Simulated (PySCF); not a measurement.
**NMR shielding calculation, with input and output: C$_{3}$H$_{7}$ClOSi**

C$_{3}$H$_{7}$ClOSi, computed with GIAO WP04/pcSseg-1 NMR shielding, non-relativistic, gas phase (PySCF 2.14.0).

The geometry comes from this level: PBE0-D3(BJ)/def2-SVP. Figures and captions count atoms from 1; the log counts them from 0 in places.

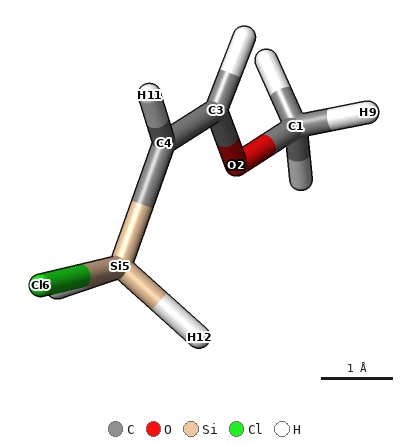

**Figure 1.** The structure (stick view, seen at a tilt; atoms are numbered from 1 in the order of the input). Bond lengths as drawn: Cl–Si 2.08 Å, C–C 1.34 Å, C–H 1.09 to 1.10 Å, C–O 1.34 to 1.40 Å, C–Si 1.85 Å and H–Si 1.49 Å.

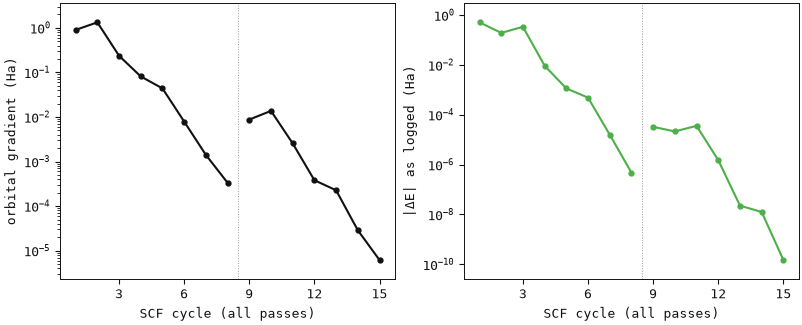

**Figure 2.** Convergence of the self-consistent field: orbital gradient and size of the energy change against the SCF cycle. The dotted line marks the change from a coarse to the final integration grid. The first 8 cycles use a coarse grid, the final grid takes over at cycle 9, and the field converges after 15 cycles in all.

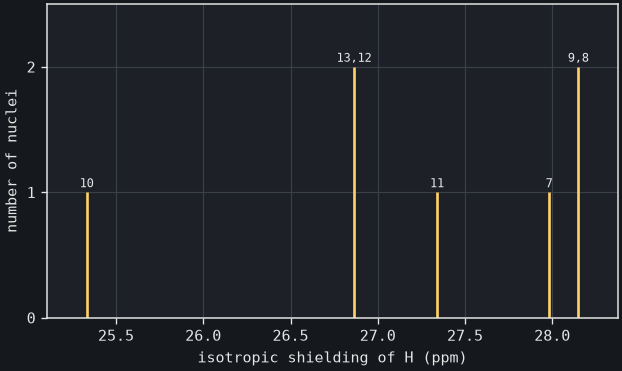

**Figure 3.** Isotropic shieldings of the hydrogen nuclei in this fixed geometry, labelled by atom number; shielding grows to the right, so chemical shift grows to the left. The least shielded is H10 (25.3 ppm), the most shielded H8 (28.2 ppm).

These pictures come from the run below.

### Input file
```
{"job": {"kind": "nmr", "xc": "WP04", "basis": "pcSseg-1", "pop": false}, "charge": 0, "multiplicity": 1}
C     -2.238298    -0.376116     0.534688
O     -0.844674    -0.286659     0.382369
C     -0.371753     0.676607    -0.426109
C      0.939438     0.783404    -0.680541
Si     2.151849    -0.414858     0.048636
Cl     4.055501     0.157941    -0.559998
H     -2.432470    -1.169454     1.267062
H     -2.665090     0.568789     0.913029
H     -2.732943    -0.641342    -0.415694
H     -1.126460     1.357242    -0.846176
H      1.267790     1.591278    -1.338776
H      1.930368    -1.809471    -0.431094
H      2.141864    -0.409753     1.539219
```

The first line tells a small driver script what to run in PySCF; the rest is the geometry in Å.

Launch command:
```bash
OMP_NUM_THREADS=1 python <driver script> task.json out
```

### The program's output
```
coarse grid: 11936 points
cycle   1  E = -955.1362675191  dE =  5.111e-01  |g| = 8.981e-01  |ddm| = 3.249e+00
cycle   2  E = -954.9432360697  dE =  1.930e-01  |g| = 1.328e+00  |ddm| = 1.789e+00
cycle   3  E = -955.2813850284  dE = -3.381e-01  |g| = 2.363e-01  |ddm| = 1.201e+00
cycle   4  E = -955.2906527325  dE = -9.268e-03  |g| = 8.113e-02  |ddm| = 2.127e-01
cycle   5  E = -955.2917938729  dE = -1.141e-03  |g| = 4.378e-02  |ddm| = 8.838e-02
cycle   6  E = -955.2922810401  dE = -4.872e-04  |g| = 7.882e-03  |ddm| = 4.120e-02
cycle   7  E = -955.2922969225  dE = -1.588e-05  |g| = 1.409e-03  |ddm| = 8.533e-03
cycle   8  E = -955.2922973979  dE = -4.755e-07  |g| = 3.335e-04  |ddm| = 1.531e-03
final grid: 106112 points
cycle   9  E = -955.3513086529  dE = -3.277e-05  |g| = 8.736e-03  |ddm| = 2.499e-02
cycle  10  E = -955.3512871629  dE =  2.149e-05  |g| = 1.369e-02  |ddm| = 1.392e-02
cycle  11  E = -955.3513231920  dE = -3.603e-05  |g| = 2.552e-03  |ddm| = 9.500e-03
cycle  12  E = -955.3513247023  dE = -1.510e-06  |g| = 3.804e-04  |ddm| = 2.273e-03
cycle  13  E = -955.3513247249  dE = -2.268e-08  |g| = 2.264e-04  |ddm| = 4.552e-04
cycle  14  E = -955.3513247375  dE = -1.259e-08  |g| = 2.869e-05  |ddm| = 1.753e-04
cycle  15  E = -955.3513247377  dE = -1.489e-10  |g| = 6.158e-06  |ddm| = 3.270e-05
converged SCF energy = -955.3513247377

GIAO shielding tensors (ppm)
atom      isotropic    diamagn.    paramagn.     s11        s22        s33       span
  0 C      112.508     243.062    -130.554     81.448     87.967    168.111     86.663
  1 O      203.370     404.181    -200.811     90.216    253.410    266.484    176.268
  2 C        7.640     254.869    -247.229   -100.474     44.475     78.920    179.394
  3 C       73.208     261.937    -188.729    -25.926    104.851    140.698    166.625
  4 Si     359.082     879.611    -520.528    319.177    350.614    407.455     88.278
  5 Cl     986.520    1150.966    -164.446    928.062    987.085   1044.413    116.350
  6 H       27.982      28.509      -0.527     24.484     26.243     33.219      8.735
  7 H       28.161      28.520      -0.359     25.006     26.073     33.403      8.397
  8 H       28.138      28.694      -0.556     24.853     26.020     33.540      8.687
  9 H       25.332      32.204      -6.872     22.927     24.734     28.334      5.407
 10 H       27.340      31.053      -3.713     25.380     26.467     30.172      4.791
 11 H       26.870      29.400      -2.530     22.763     26.455     31.393      8.630
 12 H       26.858      29.427      -2.570     22.702     26.523     31.349      8.646
```

### Results in brief

| quantity | value |
| --- | --- |
| outcome | converged |
| total energy | −955.351325 hartree |
| HOMO | −8.12 eV |
| LUMO | −2.36 eV |
| dipole moment | 4.72 D |
| isotropic shielding, C | 7.6 to 112.5 ppm |
| isotropic shielding, O | 203.4 ppm |
| isotropic shielding, Si | 359.1 ppm |
| isotropic shielding, Cl | 986.5 ppm |
| isotropic shielding, H | 25.3 to 28.2 ppm |
| hardware | 1 CPU thread, shared host |
| wall time | 20 s |
| peak memory | 0.79 GiB |

Hardware used: one thread of Arm Neoverse V1. The machine was shared with other jobs.
